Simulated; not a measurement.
In doubt: masses and optical values from hybrid runs of this build are listed as unsure (in some of the runs), which bears on the screening that GW takes from such a start.

The crystal is Ga2Se3 (alpha (ferroelectric) quintuple layer).

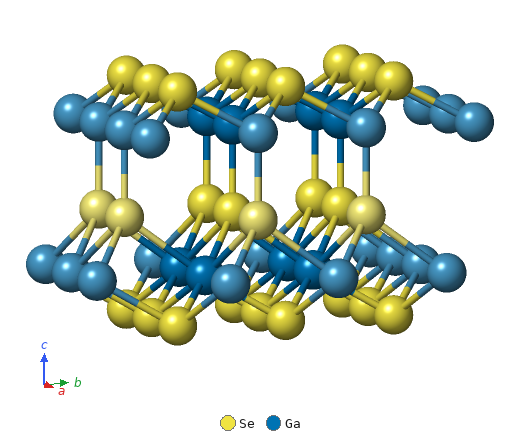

The structure (selenium yellow, gallium blue). 2×2×1 cells are drawn. Some periodic images of atoms are drawn too.

The cell holds 5 atoms: 3 Se and 2 Ga. Cell: a = 3.842 Å, b = 3.842 Å, c = 35.900 Å, α = 90.0°, β = 90.0°, γ = 120.0°. Vacuum lies along c.

```xyz
5
Lattice="3.8424 0.0000 0.0000 -1.9212 3.3276 0.0000 0.0000 0.0000 35.9000" Properties=species:S:1:pos:R:3
Se    0.0000    0.0000   21.1245
Ga    0.0000    2.2184   19.9809
Se    0.0000    2.2184   17.6208
Ga    1.9212    1.1092   16.0189
Se    0.0000    0.0000   14.7755
```

The structure was relaxed with PBE. The runs that relaxed it are not among those shown.

Gaps computed with an electronic-structure code without a self-energy: HSE06 1.79 eV and PBE0 2.46 eV.

Question: Estimate the G0W0@HSE06 gap with 6×6×1 mesh, 253 empty bands, screening to 39 eV, PAW set soft_1 files.

About 2.40 eV: on its mesh the run moves the gap from 1.71 eV by +0.68 eV. Among the scalar-relativistic levels given, PBE0 is nearest (+0.06 eV). Bands and cutoff are finite, so the gap is not at the basis limit. The miss can reach some tenths of an eV and take either sign; the mesh is an error of its own. Mesh or cutoff lie under what a gap needs, so these runs test behaviour and cost; their gaps are not to be quoted. The mesh in the plane is coarse for a sheet; gap and any exciton binding can still move on denser ones. The many-body steps are scalar-relativistic: spin-orbit coupling is not in them.

What the underlying runs cost (Ga2Se3, 5 atoms, cutoff 420 eV), all on 4 threads of Arm Neoverse V1, shared host:

| run | level | k-mesh | empty bands | screening cutoff | frequencies | wall time |
| --- | --- | --- | --- | --- | --- | --- |
| SCF and bands | HSE06 | 3×3×1 | – | – | – | 90 s |
| G0W0 | HSE06 | 6×6×1 | 253 | 39 eV | contour deformation | 12 min |
| SCF and bands | PBE0 | 3×3×1 | – | – | – | 88 s |

[Paths, hosts, dates, memory and timing lines, banners, echoed tables and standing remarks are left out of the program output.]

[Logs are printed without paths, hosts, clocks, repeated set-up lines and the standing remarks that a program may print on its own settings, such as how far it seeks lower states.]

[Runs of the session that timed out or met a known fault of the program may be left out.]

[Cells called generated may have been cut or substituted from an entry of the Crystallography Open Database or the Materials Project.]

[Hosts, paths, dates, database ids (printed as entryN), source tags and the programs' standing remarks are cut or masked in the printed files.]
